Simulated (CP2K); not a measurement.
# C3H11AlO (SMILES C[Al-](C)(C)[OH2+]): BLYP-D3(BJ)/DZVP-MOLOPT-SR-GTH (core potential)

Aim: the energy change on altering one bond length of C3H11AlO at BLYP-D3(BJ)/DZVP-MOLOPT-SR-GTH (core potential), from 2 runs. 

Program for the calculation: CP2K 2026.2.

### Step 1. Starting point

C3H11AlO has 16 atoms, charge 0, and is taken as a singlet. SMILES: `C[Al-](C)(C)[OH2+]`. The shape is that of a PBE0-D4/def2-TZVP optimisation. This is one conformer, not always the lowest.

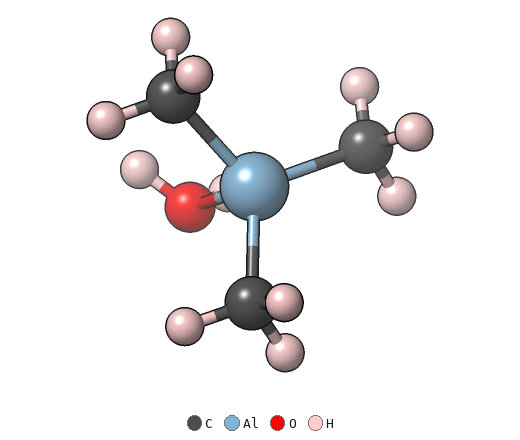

Viewed from a chosen angle; carbon dark grey, aluminium light blue, oxygen red, hydrogen pink.

### Step 2. A single-point energy at BLYP-D3(BJ)/DZVP-MOLOPT-SR-GTH (core potential)

File qs.inp:

```
&GLOBAL
    PROJECT_NAME qs
    RUN_TYPE ENERGY
    PRINT_LEVEL MEDIUM
&END GLOBAL
&FORCE_EVAL
    METHOD QS
    &DFT
        BASIS_SET_FILE_NAME BASIS_MOLOPT
        POTENTIAL_FILE_NAME GTH_POTENTIALS
        # Quickstep
        &QS
            METHOD GPW
            EPS_DEFAULT 1.0E-10
        &END QS
        # plane-wave cutoff in Ry
        &MGRID
            CUTOFF 400
            REL_CUTOFF 50
            NGRIDS 4
        &END MGRID
        &POISSON
            PERIODIC NONE
            POISSON_SOLVER MULTIPOLE
        &END POISSON
        # self-consistent field
        &SCF
            SCF_GUESS ATOMIC
            EPS_SCF 1.0E-06
            MAX_SCF 30
            &OT
                MINIMIZER DIIS
                PRECONDITIONER FULL_ALL
            &END OT
            &OUTER_SCF
                EPS_SCF 1.0E-06
                MAX_SCF 8
            &END OUTER_SCF
        &END SCF
        # functional
        &XC
            &XC_FUNCTIONAL BLYP
            &END XC_FUNCTIONAL
            &VDW_POTENTIAL
                POTENTIAL_TYPE PAIR_POTENTIAL
                &PAIR_POTENTIAL
                    TYPE DFTD3(BJ)
                    PARAMETER_FILE_NAME dftd3.dat
                    REFERENCE_FUNCTIONAL BLYP
                    R_CUTOFF 15
                &END PAIR_POTENTIAL
            &END VDW_POTENTIAL
        &END XC
        # extra output
        &PRINT
            &MOMENTS
                PERIODIC F
                REFERENCE COM
                MAX_MOMENT 1
            &END MOMENTS
            &MO_CUBES
                NLUMO 3
                NHOMO -1
                WRITE_CUBE F
            &END MO_CUBES
            &HIRSHFELD OFF
            &END HIRSHFELD
        &END PRINT
    &END DFT
    &SUBSYS
        &CELL
            ABC 11.5 11.5 11.5
            PERIODIC NONE
        &END CELL
        &COORD
            UNIT bohr
            C     -1.2056075     1.3664799    -3.2365528
            Al     0.1617228    -0.2655632    -0.1617228
            C      3.2105124     1.2365801     1.3993044
            C     -0.3982598    -3.9138874     0.2693427
            O     -2.3966263     1.2824248     2.3198089
            H     -1.1069071     3.4356733    -3.1874955
            H     -0.1304856     0.7835560    -4.9081101
            H     -3.1732470     0.8420620    -3.6239656
            H      3.4838046     0.6498768     3.3685502
            H      3.2263294     3.3081735     1.3549903
            H      4.9161792     0.6313386     0.3923071
            H     -0.0313695    -4.5452071     2.2056694
            H      0.8581435    -5.0109301    -0.9586203
            H     -2.3313740    -4.4774604    -0.2082100
            H     -1.5284861     2.3090752     3.5481120
            H     -3.5543292     2.3677890     1.4265543
        &END COORD
        &TOPOLOGY
            &CENTER_COORDINATES
            &END CENTER_COORDINATES
        &END TOPOLOGY
        &KIND C
            BASIS_SET DZVP-MOLOPT-SR-GTH-q4
            POTENTIAL GTH-BLYP-q4
        &END KIND
        &KIND Al
            BASIS_SET DZVP-MOLOPT-SR-GTH-q3
            POTENTIAL GTH-BLYP-q3
        &END KIND
        &KIND O
            BASIS_SET DZVP-MOLOPT-SR-GTH-q6
            POTENTIAL GTH-BLYP-q6
        &END KIND
        &KIND H
            BASIS_SET DZVP-MOLOPT-SR-GTH-q1
            POTENTIAL GTH-BLYP-q1
        &END KIND
    &END SUBSYS
&END FORCE_EVAL
```

Started as:

```
OMP_NUM_THREADS=1 cp2k.psmp qs.inp > qs.out
```

Output:

```text
CP2K| version string:                                       CP2K version 2026.2
[...]
 GLOBAL| Method name                                                        CP2K
[...]
 GLOBAL| Run type                                                         ENERGY
[...]
 DFT| Spin restricted Kohn-Sham (RKS) calculation                            RKS
 DFT| Multiplicity                                                             1
[...]
 DFT| Charge                                                                   0
[...]
 FUNCTIONAL| BECKE88:
 FUNCTIONAL| LYP:
[...]
 QS| Method:                                                                 GPW
[...]
 QS| Density cutoff [a.u.]:                                                200.0
[...]
 QS| Relative density cutoff [a.u.]:                                        25.0
[...]
                             - Atoms:                                         16
[...]
                             - Spherical basis functions:                    120
[...]
 Number of electrons:                                                         32
[...]
     1 OT DIIS     0.15E+00    2.8     0.16002179       -38.2298677797 -3.82E+01
[...]
     2 OT DIIS     0.15E+00    3.5     0.00000058       -41.6309774704 -3.09E-10
  *** SCF run converged in     2 steps ***
[...]
  Overlap energy of the core charge distribution:               0.00000237699814
  Self energy of the core charge distribution:               -102.92974485280149
  Core Hamiltonian energy:                                     31.46758778641816
  Hartree energy:                                              43.30385979270279
  Exchange-correlation energy:                                -13.44950344394826
  Dispersion energy:                                           -0.02317912976566
  Total energy:                                               -41.63097747039633
[...]
                     Mulliken Population Analysis
 #  Atom  Element  Kind  Atomic population                           Net charge
       1     C        1          4.434555                             -0.434555
       2     Al       2          2.216219                              0.783781
       3     C        1          4.434544                             -0.434544
       4     C        1          4.422795                             -0.422795
       5     O        3          6.224836                             -0.224836
       6     H        4          0.958603                              0.041397
       7     H        4          0.953059                              0.046941
       8     H        4          0.957842                              0.042158
       9     H        4          0.957846                              0.042154
      10     H        4          0.958577                              0.041423
      11     H        4          0.953037                              0.046963
      12     H        4          0.956126                              0.043874
[...]
 HOMO - LUMO gap [eV] :    5.541007
 ENERGY| Total FORCE_EVAL ( QS ) energy [hartree]            -41.630977470396331
[...]
```

Wall time 1.9 min (1 thread of Intel Xeon at 2.70GHz, shared host); peak memory 1.2 GiB.

### Step 3. The distorted shape

File qs.inp:

```
&GLOBAL
 PROJECT_NAME qs
 RUN_TYPE ENERGY
 PRINT_LEVEL MEDIUM
&END
&FORCE_EVAL
 METHOD QUICKSTEP
 &DFT
  BASIS_SET_FILE_NAME BASIS_MOLOPT
  POTENTIAL_FILE_NAME GTH_POTENTIALS
  # Quickstep
  &QS
   METHOD GPW
   EPS_DEFAULT 1.0E-10
  &END
  &MGRID
   CUTOFF 400
   REL_CUTOFF 50
   NGRIDS 4
  &END
  &POISSON
   PERIODIC NONE
   POISSON_SOLVER MULTIPOLE
  &END
  # SCF settings
  &SCF
   SCF_GUESS ATOMIC
   EPS_SCF 1.0E-06
   MAX_SCF 80
   ADDED_MOS 10
   &DIAGONALIZATION
    ALGORITHM STANDARD
   &END
   &MIXING
    METHOD BROYDEN_MIXING
    ALPHA 0.3
    NBUFFER 8
   &END
  &END
  # exchange and correlation
  &XC
   &XC_FUNCTIONAL BLYP
   &END
   &VDW_POTENTIAL
    POTENTIAL_TYPE PAIR_POTENTIAL
    &PAIR_POTENTIAL
     TYPE DFTD3(BJ)
     PARAMETER_FILE_NAME dftd3.dat
     REFERENCE_FUNCTIONAL BLYP
     R_CUTOFF 15
    &END
   &END
  &END
  &PRINT
   &MOMENTS
    PERIODIC F
    REFERENCE COM
    MAX_MOMENT 1
   &END
   &MO ON
    ENERGIES T
    OCCUPATION_NUMBERS T
    NDIGITS 6
    &EACH
     QS_SCF 0
    &END
    ADD_LAST NUMERIC
   &END
   &HIRSHFELD OFF
   &END
  &END
 &END
 &SUBSYS
  &CELL
   ABC 11.7 11.5 11.7
   PERIODIC NONE
  &END
  &COORD
   SCALED T
   C    0.42335222   0.59912217   0.37595278
   Al   0.48519496   0.52402304   0.51502372
   C    0.62308812   0.59314478   0.58562714
   C    0.45986761   0.35614391   0.53452030
   O    0.35212812   0.60593843   0.64409509
   H    0.42781632   0.69433696   0.37817158
   H    0.47197872   0.57229870   0.30035021
   H    0.33435821   0.57499087   0.35843056
   H    0.63544880   0.56614739   0.67469380
   H    0.62380350   0.68847000   0.58362286
   H    0.70023342   0.56529435   0.54008184
   H    0.47646162   0.32709348   0.62209808
   H    0.51669325   0.30566304   0.47898098
   H    0.37243513   0.33021087   0.51292115
   H    0.39139308   0.65318017   0.69964979
   H    0.29976658   0.65588191   0.60369423
  &END
  &KIND C
   BASIS_SET DZVP-MOLOPT-SR-GTH-q4
   POTENTIAL GTH-BLYP-q4
  &END
  &KIND Al
   BASIS_SET DZVP-MOLOPT-SR-GTH-q3
   POTENTIAL GTH-BLYP-q3
  &END
  &KIND O
   BASIS_SET DZVP-MOLOPT-SR-GTH-q6
   POTENTIAL GTH-BLYP-q6
  &END
  &KIND H
   BASIS_SET DZVP-MOLOPT-SR-GTH-q1
   POTENTIAL GTH-BLYP-q1
  &END
 &END
&END
```

Started as:

```
OMP_NUM_THREADS=1 cp2k.psmp -i qs.inp > qs.out 2>&1
```

Output, cut to the lines that bear on the results:

```text
CP2K| version string:                                       CP2K version 2026.2
[...]
 GLOBAL| Method name                                                        CP2K
[...]
 GLOBAL| Run type                                                         ENERGY
[...]
 DFT| Spin restricted Kohn-Sham (RKS) calculation                            RKS
 DFT| Multiplicity                                                             1
[...]
 DFT| Charge                                                                   0
[...]
 FUNCTIONAL| BECKE88:
 FUNCTIONAL| LYP:
[...]
 QS| Method:                                                                 GPW
[...]
 QS| Density cutoff [a.u.]:                                                200.0
[...]
 QS| Relative density cutoff [a.u.]:                                        25.0
[...]
                             - Atoms:                                         16
[...]
                             - Spherical basis functions:                    120
[...]
 Number of electrons:                                                         32
[...]
     1 NoMix/Diag. 0.30E+00    3.2     1.18769724       -39.9570521045 -4.00E+01
[...]
    20 Broy./Diag. 0.30E+00    4.6     0.00000042       -41.6286255743  2.17E-06
  *** SCF run converged in    20 steps ***
[...]
  Overlap energy of the core charge distribution:               0.00000237699759
  Self energy of the core charge distribution:               -102.92974485280149
  Core Hamiltonian energy:                                     31.36519121335449
  Hartree energy:                                              43.37780951794799
  Exchange-correlation energy:                                -13.41963149055706
  Dispersion energy:                                           -0.02225233924091
  Total energy:                                               -41.62862557429939
[...]
                     Mulliken Population Analysis
 #  Atom  Element  Kind  Atomic population                           Net charge
       1     C        1          4.428886                             -0.428886
       2     Al       2          2.196716                              0.803284
       3     C        1          4.428833                             -0.428833
[...]
 ENERGY| Total FORCE_EVAL ( QS ) energy [hartree]            -41.628625574299392
[...]
```

Wall time 97 s (1 thread of Intel Xeon at 2.70GHz, shared host); peak memory 2.2 GiB.

### Step 4. Outcome

Level: BLYP-D3(BJ)/DZVP-MOLOPT-SR-GTH (core potential).

```
                                                          quantity          value
                                         first shape: total energy   -41.63098 Eh
                                        first shape: dipole moment         3.87 D
                                          first shape: HOMO energy       -5.38 eV
                                          first shape: LUMO energy        0.16 eV
                                        first shape: HOMO–LUMO gap        5.54 eV
                                    first shape: dispersion energy  -60.86 kJ/mol
                                     distorted shape: total energy   -41.62863 Eh
                                    distorted shape: dipole moment         3.53 D
                                      distorted shape: HOMO energy       -5.51 eV
                                      distorted shape: LUMO energy        0.21 eV
                                    distorted shape: HOMO–LUMO gap        5.72 eV
                                distorted shape: dispersion energy  -58.42 kJ/mol
energy change with the Al2–O5 bond stretched from 2.056 to 2.365 Å       0.064 eV
```

**Reading.** With the Al2–O5 bond stretched from 2.056 to 2.365 Å the energy rises by 0.06 eV (6.2 kJ/mol). The first shape isn't relaxed at this level, so the change isn't measured from a minimum.
